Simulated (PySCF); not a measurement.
**What a change does: single-point calculation on CPt**

System: CPt, charge +1, multiplicity 2.
Method of run A: UKS r2SCAN-D4/def2-TZVPP (PySCF 2.14.0).

The geometry comes from this level: PBE0-D4/def2-TZVPP. Text and figures count atoms from 1; the logs count them from 0 in places.

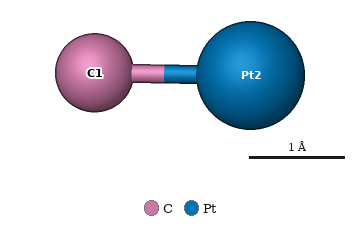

The structure (ball-and-stick view, seen on its broad side; atoms are numbered from 1 in the order of the input). Sticks mark near contacts.

The input, run A:
```python
import json, numpy as np
from pyscf import gto, scf, dft, mp, cc, lib
mol = gto.M(atom="""
C      0.000000     0.000000     0.062113
Pt    -0.000000    -0.000000     1.718274
""", basis='def2-TZVPP', ecp={'Pt': 'def2-TZVPP'}, charge=1, spin=1, verbose=3, max_memory=4000)
def mean_field(mol):
    mf = dft.UKS(mol, xc='r2scan')
    mf.grids.level = 4
    mf.disp = "d4"
    mf.conv_tol = 1e-9; mf.chkfile = None; mf.max_cycle = 100
    return mf
last = {}
def solved(mol):
    mf = mean_field(mol); mf.kernel(last.get('dm'))
    if not mf.converged: mf = mf.newton().run(mf.mo_coeff, mf.mo_occ).undo_soscf()
    for _ in range(2 if mol.verbose or not last else 0):   # follow an internal instability downhill
        mo, _, stable, _ = mf.stability(return_status=True)
        if stable: break
        mf.kernel(mf.make_rdm1(mo, mf.mo_occ))
        if not mf.converged: mf = mf.newton().run(mf.mo_coeff, mf.mo_occ).undo_soscf()
    assert mf.converged
    last['dm'] = mf.make_rdm1()
    return mf
out = {}
def energy(mol, gradient=False):
    mf = out['mf'] = solved(mol)
    e = mf.e_tot
    out.update(e=e, ref=mf.e_tot)
    if not gradient: return e
    return e, mf.nuc_grad_method().kernel()
print('Total energy: %.8f Eh' % energy(mol))
mf = out.pop('mf')
out['s2'] = mf.spin_square()[0]
out['dipole'] = mf.dip_moment(unit='Debye').tolist()
out['x'] = mol.atom_coords(unit='angstrom').tolist()
json.dump(out, open('result.json', 'w'))
```

Launched with:
```bash
OMP_NUM_THREADS=2 python input.py
```

Hardware: 2 threads of Intel Xeon @ 2.70GHz, 189 GiB of memory available, shared host.

Output (run A):
```
WARN: HOMO -0.556175449851205 >= LUMO -0.556175449851196
WARN: HOMO -0.196711818512669 >= LUMO -0.196711758411495
converged SCF energy = -157.041786929157  <S^2> = 0.75708927  2S+1 = 2.0070768
<class 'pyscf.dft.uks.UKS'> wavefunction is stable in the internal stability analysis
Total energy: -157.04178693 Eh
WARN: System has nonzero charge 1; the dipole moment is origin-dependent.
Location of origin: [0. 0. 0.]
Dipole moment(X, Y, Z, Debye):  0.00000, -0.00000,  7.86012
```

The input of run B differs as follows (lines with − go, lines with + come):
```diff
-    mf = dft.UKS(mol, xc='r2scan')
+    mf = dft.UKS(mol, xc='wb97m_v')
-    mf.disp = "d4"
+    mf.nlcgrids.level = 1
```

Predict how the results change.

The total energies belong to different methods, so their difference says nothing on which is more stable or more accurate. The functional changes from r2SCAN to wb97m_v.

Output (run B):
```
WARN: HOMO -0.474918667655894 >= LUMO -0.474918667655894
converged SCF energy = -156.901860258372  <S^2> = 0.75710525  2S+1 = 2.0070927
WARN: NLC contribution in gen_response is NOT included
<class 'pyscf.dft.uks.UKS'> wavefunction is stable in the internal stability analysis
Total energy: -156.90186026 Eh
WARN: System has nonzero charge 1; the dipole moment is origin-dependent.
Location of origin: [0. 0. 0.]
Dipole moment(X, Y, Z, Debye): -0.00000,  0.00000,  8.03674
```

The two runs side by side:

| quantity | run A | run B |
| --- | --- | --- |
| outcome | converged | converged |
| total energy (hartree) | −157.041787 | −156.901860 |
| ⟨S²⟩ | 0.757 | 0.757 |
| wall time (shared host) | 87 s | 88 s |
